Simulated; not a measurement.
# 1T-PbI₂ monolayer: electron bands

1T-PbI₂ monolayer, a = 4.434 Å in the plane. These bands were calculated with the PBEsol functional (a plane-wave cutoff of 420 eV and 12 × 12 × 1 k-points). Zero is the top of the valence band.

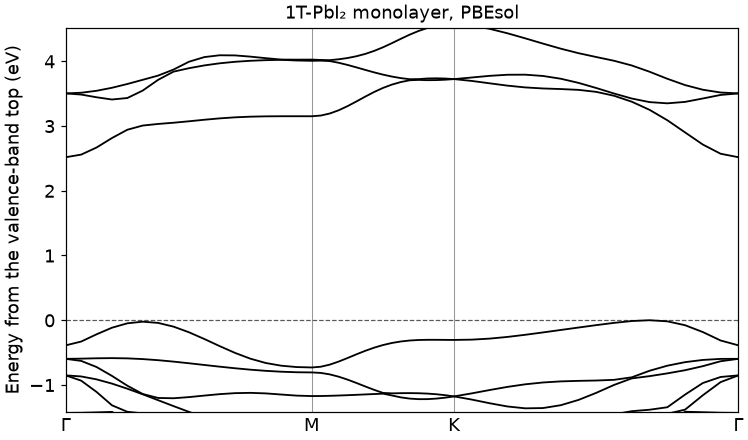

## Read from the plot

1. Where on the path does the valence band peak?
2. Where is the bottom of the conduction band?
3. Is the gap on this path direct, and how large is it?

## Answers

1. Between Γ and K (about 31 % of the way from Γ).
2. At Γ.
3. Indirect, 2.52 eV; the smallest vertical gap is 2.88 eV.

Gaps from PBEsol tend to fall short of measured ones, often by a third or more. Spin–orbit coupling is left out.

The run (SCF, bands and DOS, PBEsol-D3(BJ), PbI2, 3 atoms, k-mesh 12×12×1, cutoff 420 eV) took 12 s on 4 threads of Arm Neoverse V2, shared host.
